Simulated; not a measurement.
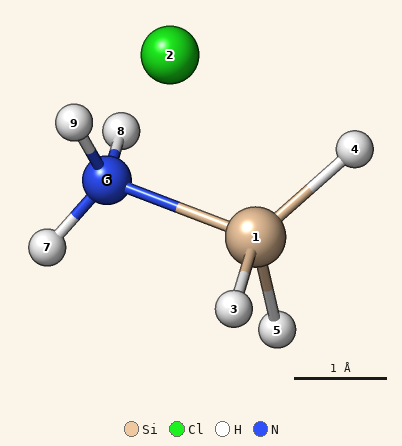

Fig. 1: The structure as given in the input (ball-and-stick view, seen at a tilt; atoms are numbered from 1 in the order of the input). Bond lengths as drawn: H–N 1.01 to 1.03 Å, H–Si 1.46 to 1.50 Å and N–Si 1.90 Å.

## Molecular dynamics, with input and output: SiNH6Cl (part 1 of 3)

SiNH6Cl, computed with RHF/def2-SVP.

It belongs to a series of runs on one base structure; here: dynamics from the highest image of the converged band. Figures and captions count atoms from 1; the log counts them from 0 in places.

## What the program printed
```
Engine: dft, aarch64-unknown-linux-gnu
Functional definition: HF
  exchange = exact_x
  correlation = 0
827 factors; integrals over basis functions are off by at most 5.9e-4 eV
mean field evaluation 1: about -21933.2181 eV, gradient 2.4e1 eV
mean field evaluation 2: about -21933.2552 eV, gradient 2.5e1 eV
mean field evaluation 4: about -21935.1032 eV, gradient 2.1e0 eV
mean field evaluation 8: about -21935.1234 eV, gradient 1.3e-1 eV
mean field -21935.12347186 eV, -806.1009194303 hartree, gradient 6.7e-5 eV, S^2 0.000000; 0 other end points of the search recorded, 0 dependent functions left out
the calculation of the forces begins
reference -21935.12347186 eV, -806.1009194303 hartree; 22, 22 occupied and 58, 58 virtual orbitals, 827 factors
md step     0: t =     0.00 fs  T =   300.0 K  F+E_penalty+E_count = -21935.12347186 eV  E_kin = 0.271446 eV  conserved = -21934.85202587 eV  (34 SCF iters)
these checks for a lower state are left out or cut short: starts, cluster_reference, orbital_swaps, neighbouring_geometries, increment
827 factors; integrals over basis functions are off by at most 5.8e-4 eV
mean field evaluation 16: about -21935.1146 eV, gradient 3.6e-4 eV
mean field -21935.11456805 eV, -806.1005922212 hartree, gradient 1.9e-5 eV, S^2 0.000000; 0 other end points of the search recorded, 0 dependent functions left out
the calculation of the forces begins
reference -21935.11456805 eV, -806.1005922212 hartree; 22, 22 occupied and 58, 58 virtual orbitals, 827 factors
md step     1: t =     0.50 fs  T =   290.4 K  F+E_penalty+E_count = -21935.11456805 eV  E_kin = 0.262765 eV  conserved = -21934.85180319 eV  (33 SCF iters)
[... from here on the SCF iterations and repeated set-up lines of each step are left out, up to the last step ...]
md step     2: t =     1.00 fs  T =   265.5 K  F+E_penalty+E_count = -21935.09146070 eV  E_kin = 0.240227 eV  conserved = -21934.85123334 eV  (33 SCF iters)
md step     3: t =     1.50 fs  T =   234.8 K  F+E_penalty+E_count = -21935.06300877 eV  E_kin = 0.212445 eV  conserved = -21934.85056419 eV  (35 SCF iters)
md step     4: t =     2.00 fs  T =   209.4 K  F+E_penalty+E_count = -21935.03958748 eV  E_kin = 0.189485 eV  conserved = -21934.85010293 eV  (25 SCF iters)
md step     5: t =     2.50 fs  T =   197.1 K  F+E_penalty+E_count = -21935.02836730 eV  E_kin = 0.178323 eV  conserved = -21934.85004462 eV  (24 SCF iters)
md step     6: t =     3.00 fs  T =   198.9 K  F+E_penalty+E_count = -21935.03033474 eV  E_kin = 0.179981 eV  conserved = -21934.85035418 eV  (24 SCF iters)
md step     7: t =     3.50 fs  T =   209.9 K  F+E_penalty+E_count = -21935.04075503 eV  E_kin = 0.189931 eV  conserved = -21934.85082364 eV  (24 SCF iters)
md step     8: t =     4.00 fs  T =   222.2 K  F+E_penalty+E_count = -21935.05228098 eV  E_kin = 0.201046 eV  conserved = -21934.85123511 eV  (24 SCF iters)
md step     9: t =     4.50 fs  T =   228.7 K  F+E_penalty+E_count = -21935.05835432 eV  E_kin = 0.206888 eV  conserved = -21934.85146624 eV  (36 SCF iters)
md step    10: t =     5.00 fs  T =   225.2 K  F+E_penalty+E_count = -21935.05526578 eV  E_kin = 0.203784 eV  conserved = -21934.85148202 eV  (36 SCF iters)
md step    11: t =     5.50 fs  T =   211.7 K  F+E_penalty+E_count = -21935.04284007 eV  E_kin = 0.191553 eV  conserved = -21934.85128684 eV  (35 SCF iters)
md step    12: t =     6.00 fs  T =   191.7 K  F+E_penalty+E_count = -21935.02435115 eV  E_kin = 0.173431 eV  conserved = -21934.85092028 eV  (26 SCF iters)
md step    13: t =     6.50 fs  T =   171.6 K  F+E_penalty+E_count = -21935.00574383 eV  E_kin = 0.155245 eV  conserved = -21934.85049868 eV  (25 SCF iters)
md step    14: t =     7.00 fs  T =   158.5 K  F+E_penalty+E_count = -21934.99366039 eV  E_kin = 0.143435 eV  conserved = -21934.85022526 eV  (25 SCF iters)
md step    15: t =     7.50 fs  T =   156.9 K  F+E_penalty+E_count = -21934.99228241 eV  E_kin = 0.141990 eV  conserved = -21934.85029245 eV  (25 SCF iters)
md step    16: t =     8.00 fs  T =   165.5 K  F+E_penalty+E_count = -21935.00050737 eV  E_kin = 0.149788 eV  conserved = -21934.85071979 eV  (25 SCF iters)
md step    17: t =     8.50 fs  T =   177.4 K  F+E_penalty+E_count = -21935.01178450 eV  E_kin = 0.160498 eV  conserved = -21934.85128660 eV  (26 SCF iters)
md step    18: t =     9.00 fs  T =   183.3 K  F+E_penalty+E_count = -21935.01750078 eV  E_kin = 0.165846 eV  conserved = -21934.85165485 eV  (35 SCF iters)
md step    19: t =     9.50 fs  T =   177.4 K  F+E_penalty+E_count = -21935.01208227 eV  E_kin = 0.160492 eV  conserved = -21934.85159012 eV  (35 SCF iters)
md step    20: t =    10.00 fs  T =   160.7 K  F+E_penalty+E_count = -21934.99651515 eV  E_kin = 0.145395 eV  conserved = -21934.85111989 eV  (35 SCF iters)
md step    21: t =    10.50 fs  T =   140.8 K  F+E_penalty+E_count = -21934.97790651 eV  E_kin = 0.127380 eV  conserved = -21934.85052687 eV  (25 SCF iters)
md step    22: t =    11.00 fs  T =   127.2 K  F+E_penalty+E_count = -21934.96521828 eV  E_kin = 0.115053 eV  conserved = -21934.85016507 eV  (25 SCF iters)
md step    23: t =    11.50 fs  T =   125.7 K  F+E_penalty+E_count = -21934.96395295 eV  E_kin = 0.113741 eV  conserved = -21934.85021240 eV  (35 SCF iters)
md step    24: t =    12.00 fs  T =   135.8 K  F+E_penalty+E_count = -21934.97343265 eV  E_kin = 0.122865 eV  conserved = -21934.85056787 eV  (25 SCF iters)
md step    25: t =    12.50 fs  T =   151.7 K  F+E_penalty+E_count = -21934.98819765 eV  E_kin = 0.137219 eV  conserved = -21934.85097909 eV  (25 SCF iters)
md step    26: t =    13.00 fs  T =   166.3 K  F+E_penalty+E_count = -21935.00174380 eV  E_kin = 0.150496 eV  conserved = -21934.85124787 eV  (35 SCF iters)
md step    27: t =    13.50 fs  T =   174.9 K  F+E_penalty+E_count = -21935.00961696 eV  E_kin = 0.158295 eV  conserved = -21934.85132159 eV  (36 SCF iters)
md step    28: t =    14.00 fs  T =   175.9 K  F+E_penalty+E_count = -21935.01040451 eV  E_kin = 0.159157 eV  conserved = -21934.85124744 eV  (35 SCF iters)
md step    29: t =    14.50 fs  T =   170.3 K  F+E_penalty+E_count = -21935.00514926 eV  E_kin = 0.154059 eV  conserved = -21934.85109059 eV  (34 SCF iters)
md step    30: t =    15.00 fs  T =   160.8 K  F+E_penalty+E_count = -21934.99637048 eV  E_kin = 0.145480 eV  conserved = -21934.85089043 eV  (26 SCF iters)
md step    31: t =    15.50 fs  T =   151.1 K  F+E_penalty+E_count = -21934.98735958 eV  E_kin = 0.136684 eV  conserved = -21934.85067517 eV  (26 SCF iters)
md step    32: t =    16.00 fs  T =   144.9 K  F+E_penalty+E_count = -21934.98160306 eV  E_kin = 0.131101 eV  conserved = -21934.85050169 eV  (26 SCF iters)
md step    33: t =    16.50 fs  T =   145.2 K  F+E_penalty+E_count = -21934.98182490 eV  E_kin = 0.131362 eV  conserved = -21934.85046253 eV  (26 SCF iters)
md step    34: t =    17.00 fs  T =   152.5 K  F+E_penalty+E_count = -21934.98858925 eV  E_kin = 0.137960 eV  conserved = -21934.85062935 eV  (26 SCF iters)
md step    35: t =    17.50 fs  T =   164.0 K  F+E_penalty+E_count = -21934.99935060 eV  E_kin = 0.148396 eV  conserved = -21934.85095417 eV  (26 SCF iters)
md step    36: t =    18.00 fs  T =   174.7 K  F+E_penalty+E_count = -21935.00930104 eV  E_kin = 0.158056 eV  conserved = -21934.85124492 eV  (35 SCF iters)
md step    37: t =    18.50 fs  T =   180.1 K  F+E_penalty+E_count = -21935.01424955 eV  E_kin = 0.162960 eV  conserved = -21934.85128953 eV  (35 SCF iters)
md step    38: t =    19.00 fs  T =   179.7 K  F+E_penalty+E_count = -21935.01365973 eV  E_kin = 0.162607 eV  conserved = -21934.85105240 eV  (35 SCF iters)
md step    39: t =    19.50 fs  T =   177.2 K  F+E_penalty+E_count = -21935.01105604 eV  E_kin = 0.160315 eV  conserved = -21934.85074153 eV  (33 SCF iters)
md step    40: t =    20.00 fs  T =   177.2 K  F+E_penalty+E_count = -21935.01093789 eV  E_kin = 0.160303 eV  conserved = -21934.85063490 eV  (34 SCF iters)
md step    41: t =    20.50 fs  T =   181.2 K  F+E_penalty+E_count = -21935.01474674 eV  E_kin = 0.163928 eV  conserved = -21934.85081922 eV  (35 SCF iters)
md step    42: t =    21.00 fs  T =   186.2 K  F+E_penalty+E_count = -21935.01959732 eV  E_kin = 0.168473 eV  conserved = -21934.85112382 eV  (35 SCF iters)
md step    43: t =    21.50 fs  T =   187.3 K  F+E_penalty+E_count = -21935.02074687 eV  E_kin = 0.169446 eV  conserved = -21934.85130126 eV  (35 SCF iters)
md step    44: t =    22.00 fs  T =   181.3 K  F+E_penalty+E_count = -21935.01528638 eV  E_kin = 0.164058 eV  conserved = -21934.85122797 eV  (35 SCF iters)
md step    45: t =    22.50 fs  T =   169.3 K  F+E_penalty+E_count = -21935.00409952 eV  E_kin = 0.153148 eV  conserved = -21934.85095109 eV  (34 SCF iters)
md step    46: t =    23.00 fs  T =   155.5 K  F+E_penalty+E_count = -21934.99127250 eV  E_kin = 0.140663 eV  conserved = -21934.85060965 eV  (36 SCF iters)
md step    47: t =    23.50 fs  T =   145.5 K  F+E_penalty+E_count = -21934.98201063 eV  E_kin = 0.131667 eV  conserved = -21934.85034406 eV  (26 SCF iters)
md step    48: t =    24.00 fs  T =   143.9 K  F+E_penalty+E_count = -21934.98043142 eV  E_kin = 0.130183 eV  conserved = -21934.85024803 eV  (25 SCF iters)
md step    49: t =    24.50 fs  T =   152.2 K  F+E_penalty+E_count = -21934.98804291 eV  E_kin = 0.137687 eV  conserved = -21934.85035572 eV  (25 SCF iters)
md step    50: t =    25.00 fs  T =   168.6 K  F+E_penalty+E_count = -21935.00316646 eV  E_kin = 0.152523 eV  conserved = -21934.85064388 eV  (24 SCF iters)
md step    51: t =    25.50 fs  T =   188.2 K  F+E_penalty+E_count = -21935.02131066 eV  E_kin = 0.170276 eV  conserved = -21934.85103454 eV  (25 SCF iters)
md step    52: t =    26.00 fs  T =   204.5 K  F+E_penalty+E_count = -21935.03644489 eV  E_kin = 0.185044 eV  conserved = -21934.85140094 eV  (24 SCF iters)
md step    53: t =    26.50 fs  T =   211.6 K  F+E_penalty+E_count = -21935.04303935 eV  E_kin = 0.191450 eV  conserved = -21934.85158931 eV  (34 SCF iters)
md step    54: t =    27.00 fs  T =   206.7 K  F+E_penalty+E_count = -21935.03846682 eV  E_kin = 0.186992 eV  conserved = -21934.85147438 eV  (35 SCF iters)
md step    55: t =    27.50 fs  T =   192.1 K  F+E_penalty+E_count = -21935.02485203 eV  E_kin = 0.173803 eV  conserved = -21934.85104909 eV  (25 SCF iters)
md step    56: t =    28.00 fs  T =   175.2 K  F+E_penalty+E_count = -21935.00901097 eV  E_kin = 0.158515 eV  conserved = -21934.85049574 eV  (25 SCF iters)
md step    57: t =    28.50 fs  T =   165.1 K  F+E_penalty+E_count = -21934.99953731 eV  E_kin = 0.149405 eV  conserved = -21934.85013201 eV  (25 SCF iters)
md step    58: t =    29.00 fs  T =   167.8 K  F+E_penalty+E_count = -21935.00198942 eV  E_kin = 0.151792 eV  conserved = -21934.85019747 eV  (25 SCF iters)
md step    59: t =    29.50 fs  T =   182.0 K  F+E_penalty+E_count = -21935.01534432 eV  E_kin = 0.164694 eV  conserved = -21934.85064989 eV  (26 SCF iters)
md step    60: t =    30.00 fs  T =   200.5 K  F+E_penalty+E_count = -21935.03262493 eV  E_kin = 0.181429 eV  conserved = -21934.85119619 eV  (35 SCF iters)
md step    61: t =    30.50 fs  T =   214.1 K  F+E_penalty+E_count = -21935.04524829 eV  E_kin = 0.193717 eV  conserved = -21934.85153105 eV  (34 SCF iters)
md step    62: t =    31.00 fs  T =   216.8 K  F+E_penalty+E_count = -21935.04768288 eV  E_kin = 0.196152 eV  conserved = -21934.85153071 eV  (35 SCF iters)
md step    63: t =    31.50 fs  T =   208.1 K  F+E_penalty+E_count = -21935.03951207 eV  E_kin = 0.188251 eV  conserved = -21934.85126144 eV  (35 SCF iters)
md step    64: t =    32.00 fs  T =   192.0 K  F+E_penalty+E_count = -21935.02460033 eV  E_kin = 0.173723 eV  conserved = -21934.85087768 eV  (35 SCF iters)
md step    65: t =    32.50 fs  T =   174.9 K  F+E_penalty+E_count = -21935.00877824 eV  E_kin = 0.158250 eV  conserved = -21934.85052835 eV  (26 SCF iters)
md step    66: t =    33.00 fs  T =   162.6 K  F+E_penalty+E_count = -21934.99748038 eV  E_kin = 0.147164 eV  conserved = -21934.85031629 eV  (25 SCF iters)
md step    67: t =    33.50 fs  T =   158.9 K  F+E_penalty+E_count = -21934.99404783 eV  E_kin = 0.143755 eV  conserved = -21934.85029322 eV  (25 SCF iters)
md step    68: t =    34.00 fs  T =   164.0 K  F+E_penalty+E_count = -21934.99885262 eV  E_kin = 0.148389 eV  conserved = -21934.85046319 eV  (25 SCF iters)
md step    69: t =    34.50 fs  T =   175.1 K  F+E_penalty+E_count = -21935.00923336 eV  E_kin = 0.158453 eV  conserved = -21934.85078017 eV  (26 SCF iters)
md step    70: t =    35.00 fs  T =   186.9 K  F+E_penalty+E_count = -21935.02027897 eV  E_kin = 0.169138 eV  conserved = -21934.85114138 eV  (26 SCF iters)
md step    71: t =    35.50 fs  T =   193.5 K  F+E_penalty+E_count = -21935.02651096 eV  E_kin = 0.175114 eV  conserved = -21934.85139678 eV  (25 SCF iters)
md step    72: t =    36.00 fs  T =   191.0 K  F+E_penalty+E_count = -21935.02424306 eV  E_kin = 0.172843 eV  conserved = -21934.85139971 eV  (35 SCF iters)
md step    73: t =    36.50 fs  T =   179.8 K  F+E_penalty+E_count = -21935.01376541 eV  E_kin = 0.162660 eV  conserved = -21934.85110559 eV  (25 SCF iters)
md step    74: t =    37.00 fs  T =   164.9 K  F+E_penalty+E_count = -21934.99986841 eV  E_kin = 0.149213 eV  conserved = -21934.85065586 eV  (25 SCF iters)
md step    75: t =    37.50 fs  T =   153.9 K  F+E_penalty+E_count = -21934.98957564 eV  E_kin = 0.139246 eV  conserved = -21934.85033010 eV  (25 SCF iters)
md step    76: t =    38.00 fs  T =   152.1 K  F+E_penalty+E_count = -21934.98793091 eV  E_kin = 0.137591 eV  conserved = -21934.85034039 eV  (25 SCF iters)
md step    77: t =    38.50 fs  T =   159.4 K  F+E_penalty+E_count = -21934.99485936 eV  E_kin = 0.144209 eV  conserved = -21934.85065045 eV  (25 SCF iters)
md step    78: t =    39.00 fs  T =   170.9 K  F+E_penalty+E_count = -21935.00566734 eV  E_kin = 0.154643 eV  conserved = -21934.85102476 eV  (25 SCF iters)
md step    79: t =    39.50 fs  T =   180.4 K  F+E_penalty+E_count = -21935.01450345 eV  E_kin = 0.163261 eV  conserved = -21934.85124248 eV  (25 SCF iters)
md step    80: t =    40.00 fs  T =   184.0 K  F+E_penalty+E_count = -21935.01773806 eV  E_kin = 0.166500 eV  conserved = -21934.85123798 eV  (34 SCF iters)
md step    81: t =    40.50 fs  T =   181.3 K  F+E_penalty+E_count = -21935.01512859 eV  E_kin = 0.164052 eV  conserved = -21934.85107623 eV  (34 SCF iters)
md step    82: t =    41.00 fs  T =   174.7 K  F+E_penalty+E_count = -21935.00897291 eV  E_kin = 0.158115 eV  conserved = -21934.85085832 eV  (33 SCF iters)
md step    83: t =    41.50 fs  T =   167.9 K  F+E_penalty+E_count = -21935.00257203 eV  E_kin = 0.151909 eV  conserved = -21934.85066352 eV  (34 SCF iters)
md step    84: t =    42.00 fs  T =   164.0 K  F+E_penalty+E_count = -21934.99892561 eV  E_kin = 0.148383 eV  conserved = -21934.85054280 eV  (25 SCF iters)
md step    85: t =    42.50 fs  T =   165.0 K  F+E_penalty+E_count = -21934.99985280 eV  E_kin = 0.149323 eV  conserved = -21934.85052955 eV  (24 SCF iters)
md step    86: t =    43.00 fs  T =   171.1 K  F+E_penalty+E_count = -21935.00544195 eV  E_kin = 0.154804 eV  conserved = -21934.85063822 eV  (27 SCF iters)
md step    87: t =    43.50 fs  T =   180.2 K  F+E_penalty+E_count = -21935.01387006 eV  E_kin = 0.163024 eV  conserved = -21934.85084650 eV  (25 SCF iters)
md step    88: t =    44.00 fs  T =   188.7 K  F+E_penalty+E_count = -21935.02183938 eV  E_kin = 0.170762 eV  conserved = -21934.85107730 eV  (26 SCF iters)
md step    89: t =    44.50 fs  T =   193.0 K  F+E_penalty+E_count = -21935.02585265 eV  E_kin = 0.174646 eV  conserved = -21934.85120637 eV  (26 SCF iters)
md step    90: t =    45.00 fs  T =   191.2 K  F+E_penalty+E_count = -21935.02413772 eV  E_kin = 0.173019 eV  conserved = -21934.85111893 eV  (24 SCF iters)
md step    91: t =    45.50 fs  T =   185.1 K  F+E_penalty+E_count = -21935.01831024 eV  E_kin = 0.167504 eV  conserved = -21934.85080579 eV  (25 SCF iters)
md step    92: t =    46.00 fs  T =   180.1 K  F+E_penalty+E_count = -21935.01335604 eV  E_kin = 0.162930 eV  conserved = -21934.85042578 eV  (26 SCF iters)
md step    93: t =    46.50 fs  T =   182.2 K  F+E_penalty+E_count = -21935.01512866 eV  E_kin = 0.164896 eV  conserved = -21934.85023271 eV  (24 SCF iters)
md step    94: t =    47.00 fs  T =   194.7 K  F+E_penalty+E_count = -21935.02654582 eV  E_kin = 0.176166 eV  conserved = -21934.85037984 eV  (25 SCF iters)
md step    95: t =    47.50 fs  T =   215.0 K  F+E_penalty+E_count = -21935.04533409 eV  E_kin = 0.194549 eV  conserved = -21934.85078520 eV  (25 SCF iters)
md step    96: t =    48.00 fs  T =   236.5 K  F+E_penalty+E_count = -21935.06523333 eV  E_kin = 0.214026 eV  conserved = -21934.85120745 eV  (25 SCF iters)
md step    97: t =    48.50 fs  T =   252.2 K  F+E_penalty+E_count = -21935.07960172 eV  E_kin = 0.228164 eV  conserved = -21934.85143729 eV  (34 SCF iters)
```

Time and hardware: the run behind this (9 atoms in its input) needed 3.4 min (wall time) on one thread of Arm Neoverse V1, with a peak memory of 0.13 GiB. The command was `dft run input.yaml --threads 1 --pin off --max-ram 2048MiB --backend cpu --events-out ev --progress --plain --runs-dir out`. The host was shared, so the time is rough. The program was a development build.
